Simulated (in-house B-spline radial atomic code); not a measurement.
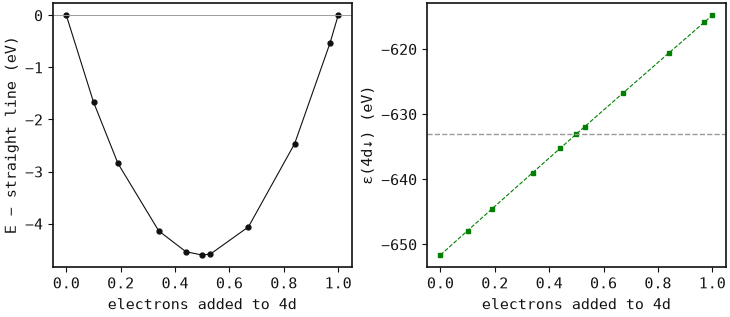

All numbers are computed, not measured: scalar-relativistic (spin-free one-electron X2C) LDA (Slater, PW92), spin-polarised, spherical fractional occupations, Fermi nucleus, basis-set limit (an in-house B-spline radial code). The occupation of the 4d shell is varied from Ra⁴⁺ ([Kr] 4d9 4f14 5s2 5p6 5d10 6s2 6p5 (high spin)) to Ra³⁺ ([Xe] 4f14 5d10 6s2 6p5 (high spin)), with spherical fractional occupations. The plot shows the total energy less the straight line between the end points, and the eigenvalue of 4d↓ (the dashed line is minus the energy to take the whole electron out).

> Is the energy convex or concave in the occupation, and by how much?

The curve is convex (below the straight line), with the largest deviation among the points computed, −4.60 eV, at 0.5. The end points differ by 633.1 eV, the energy to take the electron out. The eigenvalue, which is the slope of the energy (Janak's theorem), moves from −651.6 eV at 0 to −614.8 eV at 1; for a straight line it would stay constant, and a parabola would sag by an eighth of this change, scaled to a whole electron, 4.60 eV. Convexity is the mark of the delocalisation error, which puts fractional charges too low; for p, d and f shells the spherical spreading of the fraction adds to it. The shell lies under occupied ones, so the straight line is a guide here rather than an exact condition.

Timing: 11 timed runs behind this took 0.3 to 0.57 s of wall time each (median 0.34 s), on one thread (processor not recorded).
